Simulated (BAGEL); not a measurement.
# C2H4BCl (SMILES C=CBCl) at HF/3-21G (density fitting with qzvpp-jkfit)

Aim: the vertical ionisation energy of C2H4BCl at HF/3-21G (density fitting with qzvpp-jkfit), from 2 runs. 

The results are computed with BAGEL 1.2.2.

5 further runs of the same task are left out: 4 that didn't finish, 1 set aside as unsound or not needed. Runs told in other sessions of the task aren't counted.

### 1 Starting point

C2H4BCl has 8 atoms, charge 0, and is taken as a singlet. SMILES: `C=CBCl`. Geometry: relaxed at PBE0-D4/def2-TZVP. This is one conformer, not always the lowest.

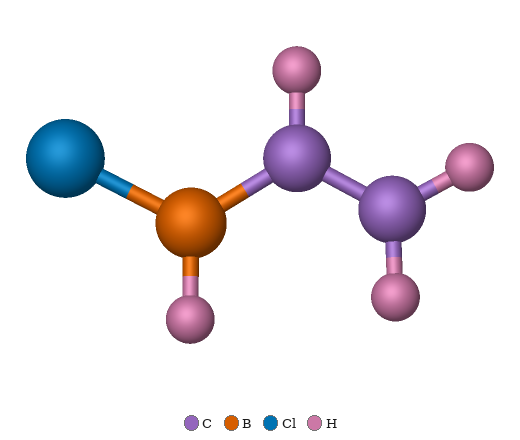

Viewed from a chosen angle; carbon purple, boron orange, chlorine blue, hydrogen pink.

### 2 The energy at HF/3-21G (density fitting with qzvpp-jkfit)

File input.json:

```json
{ "bagel" : [

{
  "title" : "molecule",
  "basis" : "3-21g",
  "df_basis" : "qzvpp-jkfit",
  "angstrom" : true,
  "geometry" : [
    { "atom" : "C", "xyz" : [    0.357400,    1.219900,   -0.260000 ] },
    { "atom" : "C", "xyz" : [    0.353800,    0.057700,    0.401100 ] },
    { "atom" : "B", "xyz" : [   -0.528600,   -1.094400,   -0.086400 ] },
    { "atom" : "Cl", "xyz" : [   -0.555100,   -2.627600,    0.756600 ] },
    { "atom" : "H", "xyz" : [   -0.259700,    1.360400,   -1.142800 ] },
    { "atom" : "H", "xyz" : [    0.965100,    2.067000,    0.044900 ] },
    { "atom" : "H", "xyz" : [    0.984000,   -0.048700,    1.281300 ] },
    { "atom" : "H", "xyz" : [   -1.225000,   -0.991500,   -1.050400 ] }
  ]
},
{ "title" : "hf" },
{ "title" : "print", "file" : "orbitals.molden", "orbitals" : true }

]}
```

The run is started by

```console
BAGEL_NUM_THREADS=1 BAGEL input.json > input.out
```

The log of the run:

```text
* using 1 threads per process

  ===============================================================
  ===============================================================

  *** Geometry ***

  { "atom" : "C", "xyz" : [      0.675388,      2.305277,     -0.491329 ] },
  { "atom" : "C", "xyz" : [      0.668585,      0.109037,      0.757969 ] },
  { "atom" : "B", "xyz" : [     -0.998909,     -2.068116,     -0.163272 ] },
  { "atom" : "Cl", "xyz" : [     -1.048987,     -4.965444,      1.429767 ] },
  { "atom" : "H", "xyz" : [     -0.490762,      2.570783,     -2.159579 ] },
  { "atom" : "H", "xyz" : [      1.823775,      3.906064,      0.084849 ] },
  { "atom" : "H", "xyz" : [      1.859491,     -0.092030,      2.421306 ] },
  { "atom" : "H", "xyz" : [     -2.314915,     -1.873663,     -1.984968 ] },

  Number of auxiliary basis functions:      425

  Since a DF basis is specified, we compute 2- and 3-index integrals:
    o Being stored without compression. Storage requirement is 0.008 GB

  Number of basis functions:       48
  Number of electrons      :       38

    * METHOD: MOLECULE                             0.13

  *** RHF ***

  === Nuclear Repulsion ===
   121.1872739202

      * DIIS with orbital gradients will be used.

  === RHF iteration (3-21g) ===
      0       -559.42699205          0.01537067           0.03
      1       -559.48428043          0.00438615           0.03
      2       -559.48928888          0.00131574           0.03
      3       -559.48979393          0.00010621           0.03
      4       -559.48979995          0.00003627           0.03
      5       -559.48980035          0.00001101           0.03
      6       -559.48980042          0.00000380           0.03
      7       -559.48980043          0.00000050           0.03
      8       -559.48980043          0.00000018           0.03
      9       -559.48980043          0.00000007           0.03
     10       -559.48980043          0.00000002           0.03
     11       -559.48980043          0.00000001           0.03
    * SCF iteration converged.

    * Permanent dipole moment:
           (   -0.249545,    -1.173678,     0.347568) a.u.

    * METHOD: HF                                   0.45

    * METHOD: PRINT                                0.01

  ===============================================================
```

It took 0.74 s on 1 thread of Arm Neoverse V1, shared host; peak memory 0.082 GiB.

### 3 The doublet cation at the same level

File job.json:

```json
{ "bagel" : [

{
  "title" : "molecule",
  "basis" : "3-21g",
  "df_basis" : "qzvpp-jkfit",
  "angstrom" : true,
  "geometry" : [
    { "atom" : "C", "xyz" : [       0.357400,       1.219900,      -0.260000 ] },
    { "atom" : "C", "xyz" : [       0.353800,       0.057700,       0.401100 ] },
    { "atom" : "B", "xyz" : [      -0.528600,      -1.094400,      -0.086400 ] },
    { "atom" : "Cl", "xyz" : [      -0.555100,      -2.627600,       0.756600 ] },
    { "atom" : "H", "xyz" : [      -0.259700,       1.360400,      -1.142800 ] },
    { "atom" : "H", "xyz" : [       0.965100,       2.067000,       0.044900 ] },
    { "atom" : "H", "xyz" : [       0.984000,      -0.048700,       1.281300 ] },
    { "atom" : "H", "xyz" : [      -1.225000,      -0.991500,      -1.050400 ] }
  ]
},

{ "title" : "uhf", "charge" : 1, "nopen" : 1 },

{ "title" : "print", "file" : "orbitals.molden", "orbitals" : true }

]}
```

The run is started by

```console
BAGEL_NUM_THREADS=1 BAGEL job.json > job.out
```

The log of the run:

```text
* using 1 threads per process

  ===============================================================
  ===============================================================

  *** Geometry ***

  { "atom" : "C", "xyz" : [      0.675388,      2.305277,     -0.491329 ] },
  { "atom" : "C", "xyz" : [      0.668585,      0.109037,      0.757969 ] },
  { "atom" : "B", "xyz" : [     -0.998909,     -2.068116,     -0.163272 ] },
  { "atom" : "Cl", "xyz" : [     -1.048987,     -4.965444,      1.429767 ] },
  { "atom" : "H", "xyz" : [     -0.490762,      2.570783,     -2.159579 ] },
  { "atom" : "H", "xyz" : [      1.823775,      3.906064,      0.084849 ] },
  { "atom" : "H", "xyz" : [      1.859491,     -0.092030,      2.421306 ] },
  { "atom" : "H", "xyz" : [     -2.314915,     -1.873663,     -1.984968 ] },

  Number of auxiliary basis functions:      425

  Since a DF basis is specified, we compute 2- and 3-index integrals:
    o Being stored without compression. Storage requirement is 0.008 GB

  Number of basis functions:       48
  Number of electrons      :       38

    * METHOD: MOLECULE                             0.13

  *** Open-shell HF ***

  === Nuclear Repulsion ===
   121.1872739202

      * DIIS with orbital gradients will be used.

  === UHF iteration (3-21g) ===
      0       -558.98070418          0.03101915           0.06
      1       -559.05755558          0.01570289           0.06
      2       -559.07287861          0.00861135           0.06
      3       -559.08125629          0.00371750           0.06
      4       -559.08628421          0.00308959           0.06
      5       -559.09047125          0.00300682           0.06
      6       -559.09634804          0.00266241           0.06
      7       -559.10241725          0.00396857           0.06
      8       -559.10399983          0.00086537           0.06
      9       -559.10441282          0.00033169           0.06
     10       -559.10445557          0.00017512           0.06
     11       -559.10446240          0.00011257           0.06
     12       -559.10446675          0.00001022           0.06
     13       -559.10446719          0.00000544           0.06
     14       -559.10446736          0.00000311           0.06
     15       -559.10446743          0.00000190           0.06
     16       -559.10446748          0.00000075           0.06
     17       -559.10446752          0.00000050           0.06
     18       -559.10446754          0.00000041           0.06
     19       -559.10446758          0.00000034           0.06
     20       -559.10446760          0.00000028           0.06
     21       -559.10446762          0.00000028           0.06
     22       -559.10446764          0.00000023           0.06
     23       -559.10446768          0.00000020           0.06
     24       -559.10446772          0.00000015           0.06
     25       -559.10446774          0.00000012           0.06
     26       -559.10446775          0.00000010           0.06
     27       -559.10446775          0.00000006           0.06
     28       -559.10446775          0.00000002           0.06
     29       -559.10446775          0.00000002           0.06
     30       -559.10446775          0.00000001           0.06
     31       -559.10446775          0.00000001           0.06
     32       -559.10446775          0.00000001           0.06
     33       -559.10446775          0.00000001           0.06
    * SCF iteration converged.

    * S^2 (UHF) is 0.7609

    * Permanent dipole moment:
           (    0.180947,     0.015963,     0.226230) a.u.

    * METHOD: UHF                                  2.02

    * METHOD: PRINT                                0.01

  ===============================================================
```

Wall time 2.3 s (1 thread of Arm Neoverse V1, shared host); peak memory 0.082 GiB.

### 4 What came out

Level: HF/3-21G (density fitting with qzvpp-jkfit).

| quantity | value |
| --- | --- |
| singlet C2H4BCl: total energy | -559.48980 Eh |
| singlet C2H4BCl: dipole moment | 3.18 D |
| singlet C2H4BCl: HOMO energy | -10.97 eV |
| singlet C2H4BCl: LUMO energy | 1.69 eV |
| singlet C2H4BCl: HOMO–LUMO gap | 12.66 eV |
| doublet cation: total energy | -559.10447 Eh |
| doublet cation: ⟨S²⟩ | 0.761 |
| vertical ionisation energy (to the doublet cation) | 10.485 eV |

What this shows: Removing an electron at fixed nuclei costs 10.49 eV (242 kcal/mol). −ε(HOMO) before ionisation, 10.97 eV, is 0.48 eV above this ionisation energy.
